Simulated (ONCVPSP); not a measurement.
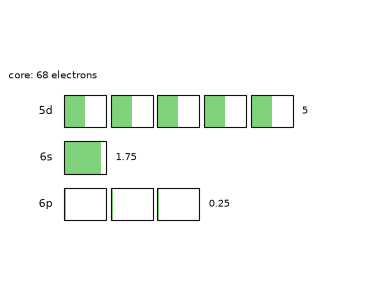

The valence shells of the reference configuration: a box for each of the 2l + 1 orbitals, shaded by the share of the shell that is filled, with the electron count at the right.

**Pseudopotential generation: Re (part 1 of 2)**

- system: rhenium (Re, Z = 75), core [Xe] 4f14, reference valence 5d5 6s1.75 6p0.25, valence charge 7.
- method: ONCV potential, PBE, fully relativistic, made with ONCVPSP 4.0.1

Input file:
```
# ATOM AND REFERENCE CONFIGURATION
# atsym  z   nc   nv     iexc    psfile
  Re 75.00   12    3        4      upf
#
#   n    l    f
    1    0    2.00
    2    0    2.00
    2    1    6.00
    3    0    2.00
    3    1    6.00
    3    2   10.00
    4    0    2.00
    4    1    6.00
    4    2   10.00
    4    3   14.00
    5    0    2.00
    5    1    6.00
    5    2    5.00
    6    0    1.75
    6    1    0.25
#
# PSEUDOPOTENTIAL AND OPTIMIZATION
# lmax
    2
#
#   l,   rc,      ep,       ncon, nbas, qcut
    0    2.55    0.00    5   10    2.50
    1    2.80    0.00    4    7    3.00
    2    1.80    0.00    3    6    5.80
#
# LOCAL POTENTIAL
# lloc, lpopt,  rc(5),   dvloc0
    4    4    1.70    0.00
#
# VANDERBILT-KLEINMAN-BYLANDER PROJECTORs
# l, nproj, debl
    0    2    2.90
    1    3    0.90
    2    2    0.40
#
# MODEL CORE CHARGE
# icmod, fcfact, rcfact
    2    0.50    0.95
#
# LOG DERIVATIVE ANALYSIS
# epsh1, epsh2, depsh
   -2.00    5.00    0.02
#
# OUTPUT GRID
# rlmax, drl
    6.00    0.01
#
# TEST CONFIGURATIONS
# ncnf
    4
# nvcnf
#   n    l    f
    3
    5    2    5.00
    6    0    2.00
    6    1    0.00
#
    3
    5    2    5.00
    6    0    1.00
    6    1    0.00
#
    3
    5    2    5.00
    6    0    0.00
    6    1    0.00
#
    3
    5    2    5.00
    6    0    1.50
    6    1    0.00
#
```

Hardware: 1 CPU thread, shared host.

Run as:
```bash
oncvpspr.x < Re.dat > Re.out
```

The program's output (extracts):
```
ONCVPSP  (Optimized Norm-Conservinng Vanderbilt PSeudopotential)
relativistic version 4.0.1

#   n    l    f        energy (Ha)
    1    0    2.00    -2.6299166D+03
    2    0    2.00    -4.5565790D+02
    2    1    6.00    -3.8302688D+02    -4.3594070D+02
    3    0    2.00    -1.0549710D+02
    3    1    6.00    -8.5218235D+01    -9.6709532D+01
    3    2   10.00    -6.7992495D+01    -7.0486414D+01
    4    0    2.00    -2.2027939D+01
    4    1    6.00    -1.5682998D+01    -1.8363633D+01
    4    2   10.00    -9.1791563D+00    -9.6743546D+00
    4    3   14.00    -1.5258203D+00    -1.6181149D+00
    5    0    2.00    -3.1418504D+00
    5    1    6.00    -1.6318329D+00    -2.0352933D+00
    5    2    5.00    -1.9957150D-01    -2.3223621D-01
    6    0    1.75    -2.2977808D-01
    6    1    0.25    -5.2051512D-02    -7.1585383D-02

Reference configufation results
  iterations    32
  all-electron total energy (Ha)   -1.67177352D+04

Begin loop to  construct optimized pseudo wave functions
and semi-local pseudopoentials for all angular momenta

   Wellstate for l =  0  n =  9 kap= -1
     eigenvalue =   2.6702
     asymptotic potential =   3.1702
     half-point radius =  5.0739

Calculating optimized projector #   1

 for l=   0

    Fraction of norm inside rc  0.357499
    Optimizing pswf for qcut=   2.49 a_B^-1,  ecut=   3.11 Ha
    Residual kinetic energy error=  2.16D-03 Ha

    Energy error per electron        Cutoff
         Ha          eV             Ha
         0.01000     0.27211        2.22
         0.00100     0.02721        4.26
         0.00010     0.00272       21.50
         0.00001     0.00027       41.23

Calculating optimized projector #   2

 for l=   0

    Fraction of norm inside rc  0.112124
    Optimizing pswf for qcut=   2.49 a_B^-1,  ecut=   3.11 Ha
    Residual kinetic energy error=  2.85D-01 Ha

    Energy error per electron        Cutoff
         Ha          eV             Ha
         0.01000     0.27211        8.83
         0.00100     0.02721       31.92
         0.00010     0.00272       53.07
         0.00001     0.00027       59.20

   Wellstate for l =  1  n =  7 kap= -2
     eigenvalue =   0.8479
     asymptotic potential =   1.3479
     half-point radius =  4.8929

   Wellstate for l =  1  n =  8 kap= -2
     eigenvalue =   1.7479
     asymptotic potential =   2.2479
     half-point radius =  5.1749

Calculating optimized projector #   1

 for l=   1

    Fraction of norm inside rc  0.120831
    Optimizing pswf for qcut=   3.00 a_B^-1,  ecut=   4.49 Ha
    Residual kinetic energy error=  7.86D-05 Ha

    Energy error per electron        Cutoff
         Ha          eV             Ha
         0.01000     0.27211        0.48
         0.00100     0.02721        2.10
         0.00010     0.00272        3.89
         0.00001     0.00027       17.35

Calculating optimized projector #   2

 for l=   1

    Fraction of norm inside rc  0.289052
    Optimizing pswf for qcut=   3.00 a_B^-1,  ecut=   4.49 Ha
    Residual kinetic energy error=  1.90D-02 Ha

    Energy error per electron        Cutoff
         Ha          eV             Ha
         0.01000     0.27211        6.87
         0.00100     0.02721       23.06
         0.00010     0.00272       27.07
         0.00001     0.00027       36.21

Calculating optimized projector #   3

 for l=   1

    Fraction of norm inside rc  0.167421
    Optimizing pswf for qcut=   3.00 a_B^-1,  ecut=   4.49 Ha
    Residual kinetic energy error=  1.29D-02 Ha

    Energy error per electron        Cutoff
         Ha          eV             Ha
         0.01000     0.27211        6.15
         0.00100     0.02721       30.11
         0.00010     0.00272       35.77
         0.00001     0.00027       48.81

   Wellstate for l =  1  n =  7 kap=  1
     eigenvalue =   0.8284

   Wellstate for l =  1  n =  8 kap=  1
     eigenvalue =   1.6907

Calculating optimized projector #   1

 for l=   1

    Fraction of norm inside rc  0.192673
    Optimizing pswf for qcut=   3.00 a_B^-1,  ecut=   4.49 Ha
    Residual kinetic energy error=  5.66D-05 Ha

    Energy error per electron        Cutoff
         Ha          eV             Ha
         0.01000     0.27211        0.78
         0.00100     0.02721        2.94
         0.00010     0.00272        4.18
         0.00001     0.00027        7.71

Calculating optimized projector #   2

 for l=   1

    Fraction of norm inside rc  0.297592
    Optimizing pswf for qcut=   3.00 a_B^-1,  ecut=   4.49 Ha
    Residual kinetic energy error=  2.04D-03 Ha

    Energy error per electron        Cutoff
         Ha          eV             Ha
         0.01000     0.27211        3.26
         0.00100     0.02721       12.79
         0.00010     0.00272       24.78
         0.00001     0.00027       29.04

Calculating optimized projector #   3

 for l=   1

    Fraction of norm inside rc  0.169282
    Optimizing pswf for qcut=   3.00 a_B^-1,  ecut=   4.49 Ha
    Residual kinetic energy error=  1.16D-02 Ha

    Energy error per electron        Cutoff
         Ha          eV             Ha
         0.01000     0.27211        4.65
         0.00100     0.02721       20.34
         0.00010     0.00272       33.70
         0.00001     0.00027       41.38

   Wellstate for l =  2  n =  6 kap= -3
     eigenvalue =   0.2004
     asymptotic potential =   0.7004
     half-point radius =  8.8577

Calculating optimized projector #   1

 for l=   2

    Fraction of norm inside rc  0.513531
    Optimizing pswf for qcut=   5.80 a_B^-1,  ecut=  16.84 Ha
    Residual kinetic energy error=  1.11D-04 Ha

    Energy error per electron        Cutoff
         Ha          eV             Ha
         0.01000     0.27211       10.94
         0.00100     0.02721       14.15
         0.00010     0.00272       17.27
         0.00001     0.00027       38.80

Calculating optimized projector #   2

 for l=   2

    Fraction of norm inside rc  0.070300
    Optimizing pswf for qcut=   5.80 a_B^-1,  ecut=  16.84 Ha
    Residual kinetic energy error=  2.40D-05 Ha

    Energy error per electron        Cutoff
         Ha          eV             Ha
         0.01000     0.27211        8.42
         0.00100     0.02721       12.20
         0.00010     0.00272       15.17
         0.00001     0.00027       18.82

   Wellstate for l =  2  n =  6 kap=  2
     eigenvalue =   0.1678

Calculating optimized projector #   1

 for l=   2

    Fraction of norm inside rc  0.552637
    Optimizing pswf for qcut=   5.80 a_B^-1,  ecut=  16.84 Ha
    Residual kinetic energy error=  1.79D-04 Ha

    Energy error per electron        Cutoff
         Ha          eV             Ha
         0.01000     0.27211       11.46
         0.00100     0.02721       14.66
         0.00010     0.00272       19.00
         0.00001     0.00027       42.56

Calculating optimized projector #   2

 for l=   2

    Fraction of norm inside rc  0.065071
    Optimizing pswf for qcut=   5.80 a_B^-1,  ecut=  16.84 Ha
    Residual kinetic energy error=  3.45D-05 Ha

    Energy error per electron        Cutoff
         Ha          eV             Ha
         0.01000     0.27211        8.69
         0.00100     0.02721       12.62
         0.00010     0.00272       15.56
         0.00001     0.00027       21.76

Construct Vanderbilt / Kleinmman-Bylander projectors

B matrix Hermiticity error, ll=  0  kap= -1
   1   2    1.4183D-04

  Orthonormal projector coefficients  6.6078E+00  1.1168E+00

B matrix Hermiticity error, ll=  1  kap= -2
   1   2    3.1599D-05
   1   3   -5.8649D-05
   2   3    5.8955D-05

  Orthonormal projector coefficients -1.2866E+01  3.7007E+00  5.9881E-01

B matrix Hermiticity error, ll=  1  kap=  1
   1   2    3.6470D-05
   1   3   -6.8213D-05
   2   3    6.0788D-05

  Orthonormal projector coefficients -1.1989E+01  3.1157E+00  4.2902E-01

B matrix Hermiticity error, ll=  2  kap= -3
   1   2    2.4112D-05

  Orthonormal projector coefficients -2.1691E+01 -6.0990E-01

B matrix Hermiticity error, ll=  2  kap=  2
   1   2    2.6367D-05

  Orthonormal projector coefficients -1.1864E+00 -7.2026E-01

 Orthonormal scalar projector coefficients, l =  1
 -1.2462E+01  3.4481E+00  5.1609E-01 -6.4804E-02  3.4646E-02  1.8255E-03

 Orthonormal spin-orbit projector coefficients, l =  1
 -1.9446E+00  1.7225E+00  3.3454E-01 -2.9525E-01  1.1995E-01 -1.8323E-02

 Orthonormal scalar projector coefficients, l =  2
 -1.3426E+01 -6.8145E-01 -3.5274E-02 -1.0203E-04

 Orthonormal spin-orbit projector coefficients, l =  2
 -8.2684E+00  8.5134E-02  2.6305E-02 -7.9037E-04

Model core correction analysis
  based on d2Exc/dn_idn_j

d2excae - all-electron derivatives

   -1.528077D-02   -9.935304D-03   -4.573561D-03
   -9.934507D-03   -1.973011D-02   -1.485417D-02
   -4.572633D-03   -1.485293D-02   -2.207569D-02

d2excps - pseudofunction derivatives with no core correction

   -3.125401D-02   -1.436560D-02   -6.088307D-03
   -1.436357D-02   -2.505816D-02   -1.830659D-02
   -6.085697D-03   -1.829609D-02   -2.713913D-02

rms 2nd derivative error    6.470218E-03

amplitude prefactor, scale prefactor
   11.2431    1.1669

d2excps - pseudofunction derivatives with core correction

   -1.967831D-02   -1.306036D-02   -5.924477D-03
   -1.305892D-02   -2.450352D-02   -1.820200D-02
   -5.921920D-03   -1.819074D-02   -2.710245D-02

rms 2nd derivative error    3.542043E-03

Pseudoatom total energy  -10.888467

Diagnostic tests using Vanderbilt-Kleinman-Bylander pseudopotentials
  relativistic with J = L +/- 1/2 projectors

   l  kap   rcore       rmatch      e in        delta e    norm test   slope test

   0  -1   2.5525209   2.6300210  -0.2297781  -0.0000007   1.0000117   1.0000370
   0  -1   2.5525209   2.6300210   2.6702219   0.0000410   1.0001108   1.0001108

   1  -2   2.8089047   2.8941891  -0.0520515   0.0000000   1.0000104   1.0000072
   1   1   2.8089047   2.8941891  -0.0715854   0.0000009   1.0000160   1.0000162
   1  -2   2.8089047   2.8941891   0.8479485   0.0000019   1.0001231   1.0001231
   1   1   2.8089047   2.8941891   0.7906814   0.0000009   1.0001249   1.0001249
   1  -2   2.8089047   2.8941891   1.7479485   0.0000017   1.0001695   1.0001695
   1   1   2.8089047   2.8941891   1.6957250   0.0000055   1.0001634   1.0001634

   2  -3   1.8042073   1.8589869  -0.1995715  -0.0004291   1.0000448   0.9979656
   2   2   1.8042073   1.8589869  -0.2322362  -0.0000212   1.0000788   0.9999515
   2  -3   1.8042073   1.8589869   0.2004285  -0.0009620   1.0003864   1.0003864
   2   2   1.8042073   1.8589869   0.1951811  -0.0000439   1.0001728   1.0001728

Diagnostic tests using Vanderbilt-Kleinman-Bylander pseudopotentials
  relativistic with scalar and spin-orbit non-local projectors

   l  kap   rcore       rmatch      e in        delta e    norm test   slope test

   0  -1   2.5525209   2.6300210  -0.2297781  -0.0000007   1.0000117   1.0000370
   0  -1   2.5525209   2.6300210   2.6702219   0.0000410   1.0001108   1.0001108

   1  -2   2.8089047   2.8941891  -0.0520515  -0.0000001   1.0000089   1.0000096
   1   1   2.8089047   2.8941891  -0.0715854   0.0000005   1.0000138   1.0000285
   1  -2   2.8089047   2.8941891   0.8479485   0.0000014   1.0001230   1.0001230
   1   1   2.8089047   2.8941891   0.7906814  -0.0000019   1.0001260   1.0001260
   1  -2   2.8089047   2.8941891   1.7479485   0.0000013   1.0001694   1.0001694
   1   1   2.8089047   2.8941891   1.6957250   0.0000007   1.0001642   1.0001642

   2  -3   1.8042073   1.8589869  -0.1995715  -0.0003558   1.0000855   0.9983689
   2   2   1.8042073   1.8589869  -0.2322362  -0.0001232   1.0000359   0.9995069
   2  -3   1.8042073   1.8589869   0.2004285  -0.0008511   1.0004204   1.0004204
   2   2   1.8042073   1.8589869   0.1951811  -0.0001844   1.0001271   1.0001271

Ghost test for J = L + 1/2

 Testing for bound ghosts
   n   l    E NL Schr. Eq   E Basis Diag.   E Cutoff

   1   0       -0.229779       -0.227835     68.40

       1                       -1.406341     38.06  WARNING - GHOST(-)
   2   1       -0.052051       -0.037896     38.06

   3   2       -0.200001       -0.195094     56.45

 Testing for highly-localized positive-energy ghosts
       l    <radius>/rc     E Basis Diag.   E Cutoff

       0        0.907183        1.545717     68.40  WARNING - GHOST(+)

       1        0.538064        5.047281     38.06  WARNING - GHOST(+)

       1        0.673125       13.698744     38.06  WARNING - GHOST(+)

       2        0.808306       17.103637     56.45  WARNING - GHOST(+)

Ghost test for J = L - 1/2

 Testing for bound ghosts
   n   l    E NL Schr. Eq   E Basis Diag.   E Cutoff

   1   0       -0.229779       -0.227835     68.40

       1                       -1.530760     38.06  WARNING - GHOST(-)
   2   1       -0.071585       -0.062999     38.06

   3   2       -0.232257       -0.228623     56.45

 Testing for highly-localized positive-energy ghosts
       l    <radius>/rc     E Basis Diag.   E Cutoff

       0        0.907183        1.545717     68.40  WARNING - GHOST(+)

       1        0.378479       14.514491     38.06  WARNING - GHOST(+)

Test configuration 0
```

(Continued in part 2.) Outcome of the run: generated, with a ghost state.

The ONCVPSP run behind this needed 10 s of wall time on one thread (processor not recorded).
